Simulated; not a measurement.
# Geometry relaxation, with input and output: WH6OF2 (part 1 of 2)

System: WH6OF2.
Method: RKS PBE/def2-SVP.

The input holds or restrains some coordinates. It belongs to a series of runs on one base structure; here: pulled along the bonds that form and break, towards end A.

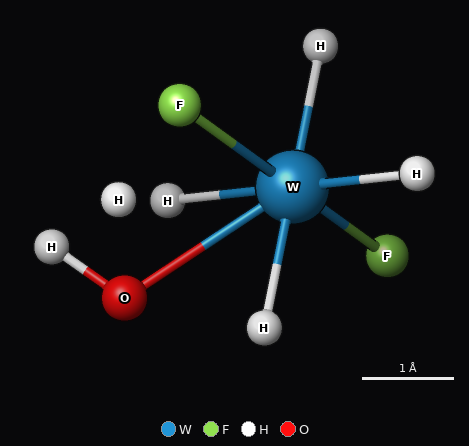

The input geometry (ball-and-stick view, seen at a tilt). Sticks mark near contacts. Bond lengths as drawn: F–W 1.85 to 2.20 Å, H–O 1.01 Å, H–W 1.72 Å and O–W 2.24 Å.

## Input file
```yaml
crystal:
  periodic: [false, false, false]
  atoms:
    - { symbol: W, position_ang: [0.0, 0.0, 0.0] }
    - { symbol: F, position_ang: [0.0, 0.0, 2.2] }
    - { symbol: H, position_ang: [1.72, 0.0, 0.0] }
    - { symbol: H, position_ang: [0.0, 1.72, 0.0] }
    - { symbol: H, position_ang: [-1.72, 0.0, 0.0] }
    - { symbol: H, position_ang: [0.0, -1.72, 0.0] }
    - { symbol: F, position_ang: [0.0, 0.0, -1.85] }
    - { symbol: O, position_ang: [1.4721, 1.5335, 0.7063] }
    - { symbol: H, position_ang: [2.2027, 1.0805, 1.2365] }
    - { symbol: H, position_ang: [0.8771, 0.9137, 1.8599] }
basis:
  gaussian: { orbitals: def2-SVP }
hamiltonian:
  xc: pbe
relax:
  f_tol: 0.15
  max_steps: 25
  restrain:
    - { distance: [0, 7], at: 3.14, k: 30.0 }
    - { distance: [9, 1], at: 2.12, k: 30.0 }
    - { distance: [0, 1], at: 1.85, k: 30.0 }
    - { distance: [9, 7], at: 1.01, k: 30.0 }
output:
  orbitals: {}
```

Hardware: 2 threads of Arm Neoverse V1, 24 GiB of memory available, shared host.

Launched with:
```bash
dft run input.yaml --threads 2 --pin off --max-ram 3072MiB --backend cpu --events-out ev --progress --plain --runs-dir out
```

## The program's output
```
The last accepted step is kept in [file] (removed where the run ends without a failure and the disk answers)
Engine: dft, aarch64-unknown-linux-gnu
Functional definition: PBE
  parameter kappa = 0.804
  parameter beta = 0.06672455060314922
  exchange = pbe_x(kappa = kappa, mu = beta*pi^2/3)
  correlation = pbe_c(beta = beta)
1094 factors; their error is unknown
mean field evaluation 1: about -9379.3269 eV, gradient 6.0e1 eV
mean field evaluation 2: about -9204.2162 eV, gradient 2.5e2 eV
mean field evaluation 4: about -9373.1486 eV, gradient 6.4e1 eV
mean field evaluation 8: about -9386.4507 eV, gradient 2.3e0 eV
mean field evaluation 16: about -9386.4108 eV, gradient 1.1e-2 eV
mean field evaluation 32: about -9383.8839 eV, gradient 2.3e1 eV
mean field -9386.41080973 eV, -344.9442349198 hartree, gradient 2.3e-5 eV, S^2 0.000000; 7 other end points of the search recorded, 0 dependent functions left out
the calculation of the forces begins
reference -9386.41087539 eV, -344.9442373330 hartree; 23, 23 occupied and 81, 81 virtual orbitals, 1094 factors
relax step   1: F+E_penalty+E_count = -9386.41080973 eV  Δ(F+E_penalty+E_count) = +0.000e0 eV  max|allowed force component| = 4.126e0 eV/Å  E_restraint = 26.54757322 eV  max|allowed force component, restraints' pulls added| = 2.295e1 eV/Å  Δτ_max = 0.0000 Å  (161 SCF iters, accepted)
  distance W 0 - O 7 = 2.2400 Å
  distance H 9 - F 1 = 1.3114 Å
  distance W 0 - F 1 = 2.2000 Å
  distance H 9 - O 7 = 1.4384 Å
these checks for a lower state are left out or cut short: starts, cluster_reference, orbital_swaps, neighbouring_geometries, increment
1094 factors; their error is unknown
mean field evaluation 64: about -9386.6908 eV, gradient 1.3e-2 eV
mean field -9386.63101781 eV, -344.9523274175 hartree, gradient 2.6e-5 eV, S^2 0.000000; 0 other end points of the search recorded, 0 dependent functions left out
[... from here on the field's lines of each further geometry are left out, up to the last ...]
relax step   2: F+E_penalty+E_count = -9386.63101781 eV  Δ(F+E_penalty+E_count) = -2.202e-1 eV  max|allowed force component| = 5.398e0 eV/Å  E_restraint = 12.15734400 eV  max|allowed force component, restraints' pulls added| = 1.706e1 eV/Å  Δτ_max = 0.1948 Å  (49 SCF iters, accepted)
relax step   3: F+E_penalty+E_count = -9387.40044211 eV  Δ(F+E_penalty+E_count) = -7.694e-1 eV  max|allowed force component| = 5.877e0 eV/Å  E_restraint = 4.11855997 eV  max|allowed force component, restraints' pulls added| = 8.530e0 eV/Å  Δτ_max = 0.1947 Å  (46 SCF iters, accepted)
relax step   4: F+E_penalty+E_count = -9388.59690704 eV  Δ(F+E_penalty+E_count) = -1.196e0 eV  max|allowed force component| = 4.701e0 eV/Å  E_restraint = 1.00797122 eV  max|allowed force component, restraints' pulls added| = 4.746e0 eV/Å  Δτ_max = 0.1947 Å  (42 SCF iters, accepted)
relax step   5: F+E_penalty+E_count = -9389.97579379 eV  Δ(F+E_penalty+E_count) = -1.379e0 eV  max|allowed force component| = 3.054e0 eV/Å  E_restraint = 0.22643477 eV  max|allowed force component, restraints' pulls added| = 1.852e0 eV/Å  Δτ_max = 0.1947 Å  (41 SCF iters, accepted)
relax step   6: F+E_penalty+E_count = -9390.93333628 eV  Δ(F+E_penalty+E_count) = -9.575e-1 eV  max|allowed force component| = 2.544e0 eV/Å  E_restraint = 0.05939268 eV  max|allowed force component, restraints' pulls added| = 1.483e0 eV/Å  Δτ_max = 0.1994 Å  (39 SCF iters, accepted)
relax step   7: F+E_penalty+E_count = -9391.58237075 eV  Δ(F+E_penalty+E_count) = -6.490e-1 eV  max|allowed force component| = 1.652e0 eV/Å  E_restraint = 0.02751531 eV  max|allowed force component, restraints' pulls added| = 1.037e0 eV/Å  Δτ_max = 0.1950 Å  (41 SCF iters, accepted)
relax step   8: F+E_penalty+E_count = -9392.01007774 eV  Δ(F+E_penalty+E_count) = -4.277e-1 eV  max|allowed force component| = 1.017e0 eV/Å  E_restraint = 0.01667778 eV  max|allowed force component, restraints' pulls added| = 5.822e-1 eV/Å  Δτ_max = 0.1973 Å  (38 SCF iters, accepted)
relax step   9: F+E_penalty+E_count = -9392.25984782 eV  Δ(F+E_penalty+E_count) = -2.498e-1 eV  max|allowed force component| = 1.001e0 eV/Å  E_restraint = 0.01261437 eV  max|allowed force component, restraints' pulls added| = 3.635e-1 eV/Å  Δτ_max = 0.1973 Å  (38 SCF iters, accepted)
relax step  10: F+E_penalty+E_count = -9392.38212148 eV  Δ(F+E_penalty+E_count) = -1.223e-1 eV  max|allowed force component| = 8.715e-1 eV/Å  E_restraint = 0.01033309 eV  max|allowed force component, restraints' pulls added| = 4.523e-1 eV/Å  Δτ_max = 0.2000 Å  (37 SCF iters, accepted)
relax step  11: F+E_penalty+E_count = -9392.40903490 eV  Δ(F+E_penalty+E_count) = -2.691e-2 eV  max|allowed force component| = 1.320e0 eV/Å  E_restraint = 0.01095853 eV  max|allowed force component, restraints' pulls added| = 1.215e0 eV/Å  Δτ_max = 0.1954 Å  (38 SCF iters, accepted)
relax step  12: F+E_penalty+E_count = -9392.47597528 eV  Δ(F+E_penalty+E_count) = -6.694e-2 eV  max|allowed force component| = 7.841e-1 eV/Å  E_restraint = 0.01435318 eV  max|allowed force component, restraints' pulls added| = 2.743e-1 eV/Å  Δτ_max = 0.2000 Å  (38 SCF iters, accepted)
relax step  13: F+E_penalty+E_count = -9392.47397001 eV  Δ(F+E_penalty+E_count) = +2.005e-3 eV  max|allowed force component| = 1.291e0 eV/Å  E_restraint = 0.01434329 eV  max|allowed force component, restraints' pulls added| = 7.750e-1 eV/Å  Δτ_max = 0.1384 Å  (39 SCF iters, rejected (line search))
relax step  14: F+E_penalty+E_count = -9392.49537943 eV  Δ(F+E_penalty+E_count) = -1.940e-2 eV  max|allowed force component| = 7.311e-1 eV/Å  E_restraint = 0.01620092 eV  max|allowed force component, restraints' pulls added| = 1.695e-1 eV/Å  Δτ_max = 0.0692 Å  (32 SCF iters, accepted)
the calculation of the forces begins
reference -9392.50632636 eV, -345.1682410242 hartree; 23, 23 occupied and 81, 81 virtual orbitals, 1094 factors
relax step  15: F+E_penalty+E_count = -9392.50625901 eV  Δ(F+E_penalty+E_count) = -1.088e-2 eV  max|allowed force component| = 6.611e-1 eV/Å  E_restraint = 0.01887218 eV  max|allowed force component, restraints' pulls added| = 1.474e-1 eV/Å  Δτ_max = 0.0550 Å  (32 SCF iters, accepted)
  distance W 0 - O 7 = 3.1203 Å
  distance H 9 - F 1 = 2.1242 Å
  distance W 0 - F 1 = 1.8736 Å
  distance H 9 - O 7 = 0.9928 Å
1094 factors; their error is unknown
mean field evaluation 192: about -9392.5063 eV, gradient 1.5e-4 eV
```

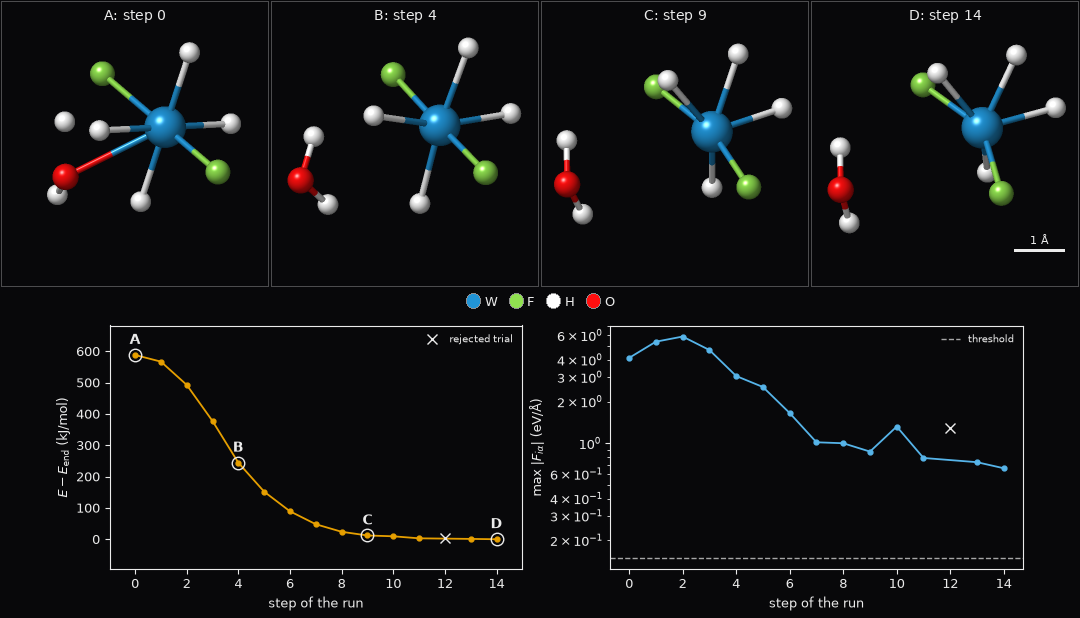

Frames of the restrained relaxation (ball-and-stick view, seen at a tilt) above the curves, on which the letters mark them (the first geometry is step 0 here and step 1 in the log).

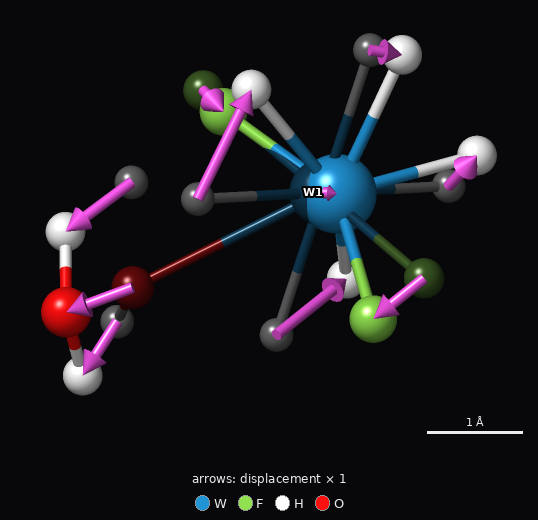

Start (faint) and end (solid) with the displacements as pink arrows, at true length (ball-and-stick view, seen at a tilt). The two geometries are laid on each other by the best rigid fit. After 14 geometry steps the energy has fallen by 588.1 kJ/mol. The largest force component goes from 4.1 to 0.66 eV/Å. The line search rejected the trial step at point 12 (counted from 0) and went back. The atom that moves furthest after the best rigid fit is H4 (1.28 Å). Largest moves by element: H 1.28 Å, O 0.76 Å, F 0.69 Å, W 0.15 Å. Among the contacts that change: W1–O8 2.240 → 3.120 Å, O8–H10 1.438 → 0.993 Å, W1–F2 2.200 → 1.874 Å, W1–H3 1.720 → 1.756 Å. New bonds form: O8–H10 (1.44 → 0.99 Å). Bonds break: W1–O8 (2.24 → 3.12 Å). Among the angles that change: H3–W1–H4 90.0° → 148.1°, H4–W1–H6 180.0° → 123.3°, H3–W1–H5 180.0° → 132.4°. (Atoms are counted from 1 in the order of the input.)

```
mean field -9392.50625901 eV, -345.1682385491 hartree, gradient 2.4e-5 eV, S^2 0.000000; 1 other end points of the search recorded, 0 dependent functions left out
the calculation of the forces begins
reference -9392.50632636 eV, -345.1682410242 hartree; 23, 23 occupied and 81, 81 virtual orbitals, 1094 factors
Total energy: -9392.50632636 eV, -345.1682410242 hartree
Atom 0 at    -0.040123    -0.090013    -0.112001 Å, force     0.405938     0.454790    -0.330976 eV/Å
Atom 1 at     0.009432     0.045369     1.756032 Å, force    -0.056937    -0.033601     0.645833 eV/Å
Atom 2 at     1.317931    -1.088743     0.380109 Å, force    -0.000092    -0.079577     0.025758 eV/Å
Atom 3 at    -1.150315     1.194987     0.278759 Å, force    -0.028251    -0.020199     0.002940 eV/Å
Atom 4 at    -1.711728    -0.363415    -0.126418 Å, force    -0.016349    -0.045685    -0.059867 eV/Å
Atom 5 at    -0.514677    -1.702618    -0.292107 Å, force    -0.014184    -0.007621     0.019879 eV/Å
Atom 6 at     0.513341     0.453925    -1.772564 Å, force    -0.013380     0.039673    -0.072616 eV/Å
Atom 7 at     1.948482     1.995511     1.084685 Å, force    -0.661060    -0.586266     0.152576 eV/Å
Atom 8 at     2.759588     1.451385     1.114043 Å, force    -0.004530     0.003312     0.009848 eV/Å
Atom 9 at     1.419969     1.631312     1.842162 Å, force     0.388844     0.275175    -0.393375 eV/Å
Dipole moment:     0.235124    -0.050878     0.028623 e Å
```

## Trajectory as extended XYZ (Å, eV, eV/Å), 15 frames, from step=1 to step=15
```
10
Properties=species:S:1:pos:R:3:forces:R:3 step=1 energy=-9386.41081
W     0.0000    0.0000    0.0000    3.2007   3.7559  -3.3517
F     0.0000    0.0000    2.2000    1.4525   1.4280  -2.0880
H     1.7200    0.0000    0.0000    1.4618  -3.3359   0.3025
H     0.0000    1.7200    0.0000   -3.4626   1.2979  -0.2381
H    -1.7200    0.0000    0.0000   -1.1566  -1.1992   0.8749
H     0.0000   -1.7200    0.0000   -1.0765  -1.3685   0.7076
F     0.0000    0.0000   -1.8500    0.1784   0.1768   1.8857
O     1.4721    1.5335    0.7063    0.2631  -1.1209   4.1256
H     2.2027    1.0805    1.2365    0.5458   0.4589  -1.5336
H     0.8771    0.9137    1.8599   -1.4067  -0.0930  -0.6849
10
Properties=species:S:1:pos:R:3:forces:R:3 step=2 energy=-9386.63102
W    -0.0805   -0.0789   -0.0051    5.3981   5.1934  -0.1908
F    -0.0754   -0.0793    2.1136    0.6981   0.6721  -2.8132
H     1.7283   -0.0357    0.0079    0.8714  -2.8059   0.2401
H    -0.0360    1.7279    0.0020   -3.0251   0.7874   0.0453
H    -1.7416   -0.0165    0.0108   -2.0590  -1.4130   0.4368
H    -0.0148   -1.7440    0.0086   -1.5788  -2.1156   0.4095
F     0.0011    0.0011   -1.8349    0.1274   0.0890   1.1350
O     1.5542    1.6455    0.8428   -2.1165  -2.2433   3.6930
H     2.2386    1.0720    1.2384    1.8583  -0.0612  -1.0590
H     0.9781    1.0355    1.7686   -0.1738   1.8972  -1.8966
10
Properties=species:S:1:pos:R:3:forces:R:3 step=3 energy=-9387.40044
W    -0.1166   -0.1316    0.0097    5.8767   5.5081   1.5286
F    -0.1567   -0.1685    2.0185    0.4404   0.3893  -2.7720
H     1.7379   -0.0708    0.0101    0.6129  -2.4964   0.1023
H    -0.0749    1.7357    0.0055   -2.7626   0.4466  -0.0132
H    -1.7750   -0.0387    0.0127   -2.1380  -1.4129   0.0247
H    -0.0430   -1.7792    0.0116   -1.8872  -2.3687  -0.0403
F     0.0026    0.0017   -1.8192    0.1373   0.0406   0.8457
O     1.6160    1.7272    0.9647   -1.9892  -2.0179   2.3927
H     2.2762    1.0642    1.2271    2.2186  -0.2290  -1.2147
H     1.0854    1.1878    1.7121   -0.5088   2.1403  -0.8537
```

Cost: the PBE/def2-SVP relaxation behind this (10 atoms in its input) took 40 s of wall time on 2 threads of Arm Neoverse V1. The machine was shared, and the program was a development build.
